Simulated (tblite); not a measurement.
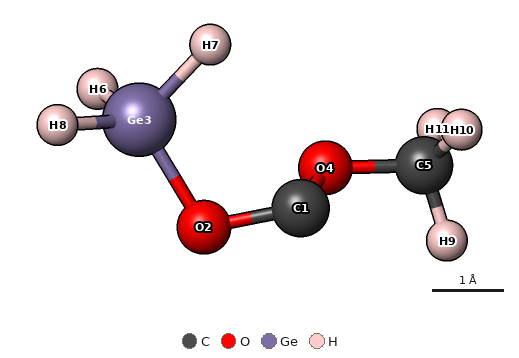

**Figure 1.** The structure as given in the input (ball-and-stick view, seen at a tilt; atoms are numbered from 1 in the order of the input). Sticks mark near contacts. Bond lengths as drawn: C–H 1.10 to 1.12 Å, C–O 1.38 to 1.42 Å, Ge–H 1.52 to 1.55 Å and Ge–O 1.79 Å.

**C2H6GeO2: geometry relaxation**

C2H6GeO2, SMILES CO[C][O][GeH3], computed with GFN2-xTB geometry optimisation, gas phase (tblite 0.8.0).

Input file:
```
{"job": {"kind": "relax", "xc": "GFN2-xTB", "basis": "xTB"}, "charge": 0, "multiplicity": 1}
C      0.044531     0.574347     0.993613
O     -1.215761    -0.028881     1.126683
Ge    -2.156241     0.192383    -0.379451
O      0.790450    -0.191413     0.120957
C      2.172555     0.129691     0.142064
H     -2.244763    -1.059208    -1.239402
H     -1.411159     1.280203    -1.178696
H     -3.608145     0.664766    -0.101529
H      2.536451    -0.148739     1.166914
H      2.362859     1.191243    -0.058856
H      2.682453    -0.500402    -0.622714
```

The first line tells a small driver script what to run in tblite; the rest is the geometry in Å.

Hardware: 1 CPU thread, shared host.

Run as:
```bash
OMP_NUM_THREADS=1 python <driver script> task.json out
```

Output:
```
step      E/eV     max force
  0    -471.15827    2.832
  1    -471.36080    1.208
  2    -471.43900    1.339
  3    -471.64110    1.308
  4    -471.72196    1.112
  5    -471.79283    0.985
  6    -471.91748    0.933
  7    -471.95064    0.638
  8    -471.97985    0.502
  9    -472.00238    0.679
 10    -472.02361    0.574
 11    -472.05714    0.491
 12    -472.07625    0.395
 13    -472.09248    0.338
 14    -472.10074    0.229
 15    -472.10732    0.242
 16    -472.11280    0.232
 17    -472.11832    0.240
 18    -472.12409    0.232
 19    -472.12961    0.193
 20    -472.13332    0.260
 21    -472.13558    0.129
 22    -472.13780    0.129
 23    -472.14065    0.154
 24    -472.14198    0.144
 25    -472.14332    0.103
 26    -472.14461    0.135
 27    -472.14647    0.205
 28    -472.14870    0.201
 29    -472.15089    0.135
 30    -472.15274    0.150
 31    -472.15462    0.138
 32    -472.15644    0.171
 33    -472.15794    0.132
 34    -472.15913    0.120
 35    -472.16027    0.116
 36    -472.16172    0.147
 37    -472.16378    0.191
 38    -472.16629    0.189
 39    -472.16870    0.147
 40    -472.17055    0.097
 41    -472.17167    0.072
 42    -472.17239    0.065
 43    -472.17288    0.058
 44    -472.17317    0.048
 45    -472.17341    0.045
 46    -472.17369    0.051
 47    -472.17403    0.060
 48    -472.17441    0.074
 49    -472.17476    0.066
 50    -472.17503    0.049
 51    -472.17527    0.049
 52    -472.17555    0.059
 53    -472.17593    0.072
 54    -472.17641    0.065
 55    -472.17690    0.053
 56    -472.17732    0.052
 57    -472.17768    0.056
 58    -472.17800    0.057
 59    -472.17824    0.046
 60    -472.17840    0.036
 61    -472.17853    0.036
 62    -472.17871    0.057
 63    -472.17899    0.073
 64    -472.17932    0.067
 65    -472.17957    0.040
 66    -472.17969    0.023
 67    -472.17976    0.027
 68    -472.17982    0.026
 69    -472.17990    0.018
 70    -472.17993    0.012
 71    -472.17994    0.013
 72    -472.17995    0.012
 73    -472.17998    0.014
 74    -472.18001    0.014
 75    -472.18004    0.012
 76    -472.18006    0.013
 77    -472.18008    0.015
 78    -472.18012    0.024
 79    -472.18020    0.036
 80    -472.18034    0.043
 81    -472.18056    0.045
 82    -472.18082    0.055
 83    -472.18114    0.053
 84    -472.18146    0.055
 85    -472.18172    0.058
 86    -472.18193    0.045
 87    -472.18193    0.057
 88    -472.18208    0.018
 89    -472.18211    0.016
 90    -472.18221    0.014
 91    -472.18224    0.014
 92    -472.18228    0.012
 93    -472.18229    0.010
 94    -472.18231    0.011
 95    -472.18232    0.009
 96    -472.18233    0.007
```

Trajectory as extended XYZ (Å, eV, eV/Å), 10 of the 25 frames kept, from step=0 to step=96:
```
11
Properties=species:S:1:pos:R:3:forces:R:3 step=0 energy=-471.15827
C     0.0445    0.5743    0.9936   -1.0290  -2.6000  -0.4520
O    -1.2158   -0.0289    1.1267    1.9140   1.5850  -0.8990
Ge   -2.1562    0.1924   -0.3795   -0.2540   0.2640  -0.6320
O     0.7905   -0.1914    0.1210   -1.1420   1.3840   1.0850
C     2.1726    0.1297    0.1421    0.3810  -0.6500   0.3580
H    -2.2448   -1.0592   -1.2394    0.2020  -0.0160   0.2520
H    -1.4112    1.2802   -1.1787   -0.2480  -0.3120   0.2620
H    -3.6081    0.6648   -0.1015    0.6770  -0.1690   0.2910
H     2.5365   -0.1487    1.1669    0.0580   0.3460  -0.8830
H     2.3629    1.1912   -0.0589   -0.1190  -0.2510   0.1010
H     2.6825   -0.5004   -0.6227   -0.4400   0.4180   0.5160
11
Properties=species:S:1:pos:R:3:forces:R:3 step=12 energy=-472.07625
C     0.0700    0.1739    1.2770   -0.1680   0.0560   0.0330
O    -1.1945    0.2387    1.0934   -0.1630  -0.1890   0.0000
Ge   -2.0817    0.2342   -0.5205    0.1630  -0.1380   0.0480
O     0.6950    0.0178    0.1011   -0.0610   0.1010  -0.2510
C     2.0976    0.1365    0.1376    0.2010   0.0310  -0.0050
H    -2.1442   -1.1309   -1.2007    0.2040   0.2750   0.1970
H    -1.4780    1.3107   -1.3785   -0.0550  -0.0710  -0.0160
H    -3.4258    0.5967    0.0278    0.0030   0.0450  -0.0360
H     2.4744   -0.1388    1.1159    0.0390  -0.0610   0.2710
H     2.3891    1.1647   -0.0709   -0.0370   0.1820  -0.0310
H     2.5514   -0.4996   -0.6127   -0.1260  -0.2300  -0.2110
11
Properties=species:S:1:pos:R:3:forces:R:3 step=20 energy=-472.13332
C     0.0514    0.1021    1.2846   -0.0120   0.0310   0.2580
O    -1.2145    0.1788    1.1155   -0.0970  -0.0150   0.0260
Ge   -2.0399    0.2590   -0.5048    0.0340  -0.0840  -0.0370
O     0.6667    0.1392    0.0982   -0.0670  -0.0450  -0.2050
C     2.0770    0.1484    0.1261    0.0120   0.0350   0.0080
H    -1.9892   -1.1046   -1.1258    0.0500  -0.0040   0.0340
H    -1.4976    1.2986   -1.4337    0.0700   0.0760   0.0470
H    -3.3896    0.6072    0.0152   -0.1160   0.0120  -0.0320
H     2.4313   -0.1454    1.1152   -0.0020  -0.0400   0.0050
H     2.4157    1.1632   -0.0875    0.1120   0.0010  -0.0920
H     2.4420   -0.5425   -0.6333    0.0150   0.0320  -0.0100
11
Properties=species:S:1:pos:R:3:forces:R:3 step=32 energy=-472.15644
C     0.0353    0.1207    1.3119    0.0550   0.0570   0.0560
O    -1.2348    0.1831    1.1623   -0.0560  -0.0210   0.0430
Ge   -2.0054    0.2493   -0.4871   -0.1140   0.1220  -0.0380
O     0.6291    0.1828    0.1059    0.0140  -0.0930  -0.0150
C     2.0430    0.1469    0.0995   -0.0140   0.0120  -0.0040
H    -1.8781   -1.1123   -1.0890    0.0730  -0.0190  -0.0410
H    -1.4211    1.3476   -1.3202    0.0030  -0.0070  -0.0140
H    -3.4195    0.5625   -0.0937    0.0880  -0.0450   0.0170
H     2.4009   -0.1492    1.0872    0.0260  -0.0060  -0.0280
H     2.4304    1.1373   -0.1489   -0.0250   0.0160  -0.0060
H     2.3735   -0.5647   -0.6582   -0.0500  -0.0160   0.0300
11
Properties=species:S:1:pos:R:3:forces:R:3 step=44 energy=-472.17317
C     0.0111    0.1753    1.3675    0.0070  -0.0030  -0.0080
O    -1.2599    0.2347    1.2124    0.0340   0.0150   0.0100
Ge   -1.9549    0.2643   -0.4836   -0.0050  -0.0330  -0.0280
O     0.5843    0.1467    0.1494    0.0100  -0.0110   0.0020
C     1.9939    0.1222    0.0807    0.0120   0.0040  -0.0100
H    -1.7047   -1.0704   -1.1179    0.0170   0.0250   0.0070
H    -1.3781    1.4052   -1.2632   -0.0430   0.0190   0.0100
H    -3.3921    0.4697   -0.1341   -0.0220   0.0020  -0.0050
H     2.4139   -0.1467    1.0511   -0.0230  -0.0020  -0.0040
H     2.3561    1.1088   -0.2158    0.0090   0.0170   0.0070
H     2.2836   -0.6059   -0.6769    0.0050  -0.0320   0.0180
11
Properties=species:S:1:pos:R:3:forces:R:3 step=52 energy=-472.17555
C     0.0183    0.1859    1.3647   -0.0300  -0.0050  -0.0390
O    -1.2529    0.2516    1.2144    0.0100   0.0060   0.0190
Ge   -1.9563    0.2643   -0.4790   -0.0140  -0.0200  -0.0540
O     0.5859    0.1356    0.1445   -0.0010   0.0150   0.0060
C     1.9955    0.1136    0.0784    0.0060  -0.0030   0.0130
H    -1.6714   -1.0585   -1.1266   -0.0120   0.0430   0.0250
H    -1.4181    1.4284   -1.2512    0.0080   0.0150   0.0020
H    -3.4006    0.4525   -0.1415    0.0020  -0.0400   0.0220
H     2.4065   -0.1453    1.0548    0.0140   0.0000   0.0090
H     2.3545    1.1007   -0.2219    0.0210  -0.0180  -0.0130
H     2.2919   -0.6247   -0.6671   -0.0050   0.0040   0.0080
11
Properties=species:S:1:pos:R:3:forces:R:3 step=64 energy=-472.17932
C     0.0201    0.2067    1.3550   -0.0240  -0.0020  -0.0020
O    -1.2508    0.2803    1.2056    0.0040   0.0020   0.0050
Ge   -1.9659    0.2819   -0.4825    0.0460  -0.0420  -0.0250
O     0.5913    0.1607    0.1370    0.0000  -0.0100  -0.0180
C     2.0005    0.0974    0.0814    0.0250  -0.0010   0.0110
H    -1.6152   -1.0134   -1.1488   -0.0030   0.0170  -0.0050
H    -1.4851    1.4855   -1.2335   -0.0130  -0.0040   0.0150
H    -3.4138    0.3577   -0.1276   -0.0220   0.0200   0.0150
H     2.3974   -0.1408    1.0697    0.0040   0.0230  -0.0060
H     2.3884    1.0624   -0.2525    0.0160  -0.0130   0.0030
H     2.2864   -0.6745   -0.6343   -0.0330   0.0080   0.0060
11
Properties=species:S:1:pos:R:3:forces:R:3 step=76 energy=-472.18006
C     0.0196    0.2133    1.3543   -0.0010  -0.0120  -0.0040
O    -1.2510    0.2771    1.2023   -0.0030   0.0050   0.0060
Ge   -1.9646    0.2783   -0.4860   -0.0040   0.0050   0.0060
O     0.5936    0.1709    0.1372   -0.0020  -0.0040   0.0000
C     2.0025    0.0957    0.0836   -0.0010   0.0010  -0.0020
H    -1.6058   -1.0055   -1.1674    0.0010   0.0060  -0.0050
H    -1.5038    1.4987   -1.2211    0.0060  -0.0070   0.0000
H    -3.4122    0.3454   -0.1212   -0.0060   0.0000  -0.0010
H     2.3980   -0.1284    1.0752    0.0020   0.0110   0.0010
H     2.4011    1.0497   -0.2676    0.0020   0.0020  -0.0030
H     2.2759   -0.6913   -0.6197    0.0050  -0.0060   0.0030
11
Properties=species:S:1:pos:R:3:forces:R:3 step=84 energy=-472.18146
C     0.0174    0.1746    1.3564    0.0070   0.0080  -0.0040
O    -1.2531    0.2425    1.2051   -0.0030  -0.0220  -0.0340
Ge   -1.9676    0.2877   -0.4864    0.0470   0.0190   0.0210
O     0.5941    0.1620    0.1401    0.0190  -0.0100  -0.0050
C     2.0042    0.0965    0.0838    0.0070   0.0050   0.0030
H    -1.6094   -0.9719   -1.2120    0.0110   0.0020   0.0040
H    -1.5037    1.5314   -1.1808   -0.0040  -0.0150   0.0020
H    -3.4145    0.3395   -0.1238   -0.0290   0.0080   0.0110
H     2.4114   -0.0361    1.0879   -0.0320   0.0070  -0.0080
H     2.3853    1.0233   -0.3510   -0.0080  -0.0250   0.0000
H     2.2891   -0.7457   -0.5497   -0.0150   0.0220   0.0090
11
Properties=species:S:1:pos:R:3:forces:R:3 step=96 energy=-472.18233
C     0.0170    0.1391    1.3527    0.0010   0.0010  -0.0010
O    -1.2541    0.2011    1.2021   -0.0010   0.0000   0.0010
Ge   -1.9653    0.2959   -0.4843   -0.0070  -0.0010   0.0010
O     0.5937    0.1608    0.1367    0.0010   0.0000   0.0020
C     2.0033    0.0997    0.0834   -0.0020   0.0000  -0.0010
H    -1.6045   -0.9435   -1.2420    0.0010  -0.0040  -0.0010
H    -1.5005    1.5549   -1.1471    0.0040   0.0040   0.0000
H    -3.4144    0.3427   -0.1214    0.0010   0.0000   0.0010
H     2.4077    0.0443    1.0952   -0.0030   0.0000   0.0020
H     2.3749    0.9936   -0.4202    0.0020  -0.0010  -0.0010
H     2.2954   -0.7845   -0.4855    0.0030   0.0010  -0.0020
```

Results in brief:

- outcome: converged
- total energy: −472.1823 eV
- wall time: 1.5 s
- peak memory: 0.19 GiB

Hardware used: one thread of Arm Neoverse V2. The machine was shared with other jobs.
